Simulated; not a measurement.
# Short-range order in 64SiO₂–25Y₂O₃–11Al₂O₃ (mol %) glass

A 64SiO₂–25Y₂O₃–11Al₂O₃ (mol %) glass at 3.31 g/cm³. 164 atoms were melted at 5000 K with the pair potential of Pedone and co-workers (2006) and cooled to 300 K at 30 K/ps; then Y took the place of Er. After that cell and atoms were relaxed with revPBE, which took the density from 3.36 to 3.31 g/cm³. g(r) compares the number of pairs at each distance with that of a uniform spread of atoms, here smoothed by 0.05 Å. Other pairs aren't drawn.

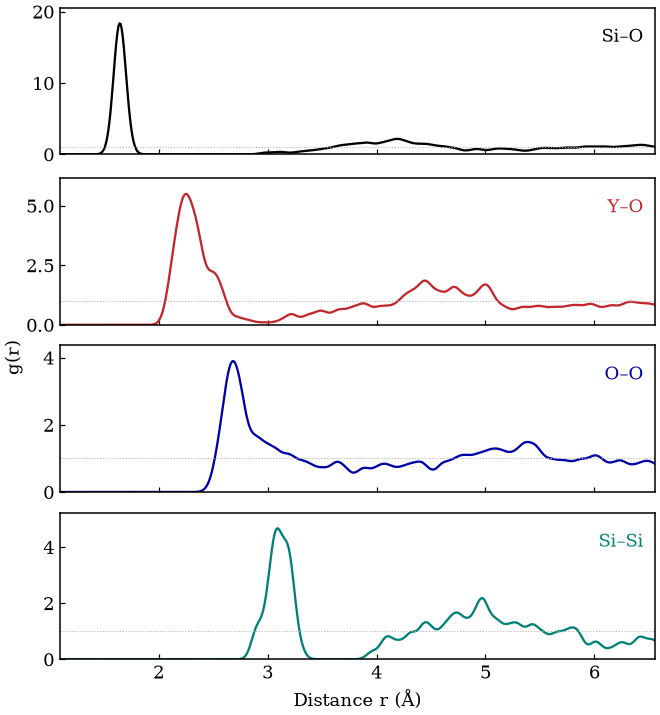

The Si–O bonds average 1.65 Å, with a spread of 0.03 Å, and no Si–O pair lies between 1.74 and 2.93 Å, so neighbours can be counted without a choice of cutoff: every Si atom has four. The first O–O peak is at 2.69 Å, 1.63 times the bond length; in a regular tetrahedron the edge is 1.63 times the distance from the centre to a corner. g(r) of Y–O peaks at 2.3 Å. Counted to 3.0 Å, a Y atom has 6.0 O neighbours on average. The curves end at 6.6 Å, half the width of the periodic box.

Unless a measurement is named, the values are calculated.

Measured cost: 23 min on 4 threads of Arm Neoverse V1, shared host (cell relaxation, revPBE, Y11Al5Si14O52, 164 atoms, k-mesh 1×1×1, cutoff 420 eV).
